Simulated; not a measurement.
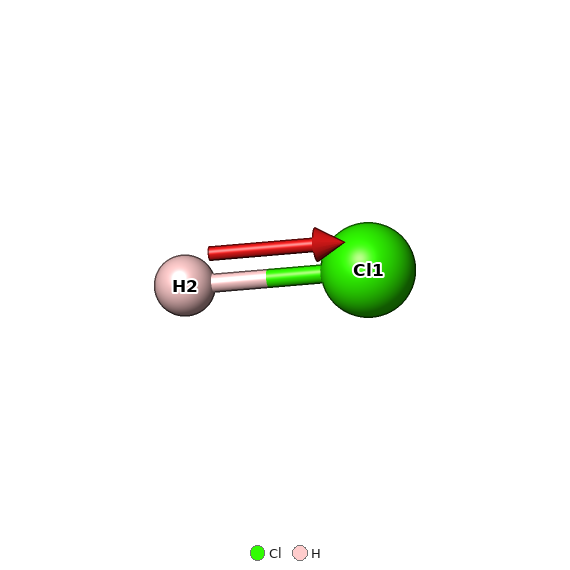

The arrows show one normal mode. Harmonic vibrations computed with RKS PBE0-D4/def2-TZVP at a stationary point of the same level.

What kind of motion is it?

Mostly Cl–H stretching.

At what wavenumber does it lie?

2997 cm⁻¹; it is mode 1 of 1 counted from the lowest.

Timing: the PBE0-D4/def2-TZVP vibrational analysis behind this (2 atoms in its input) needed 1.1 s of wall time on 4 threads of Arm Neoverse V1. The host was shared with other jobs. The program was a development build.
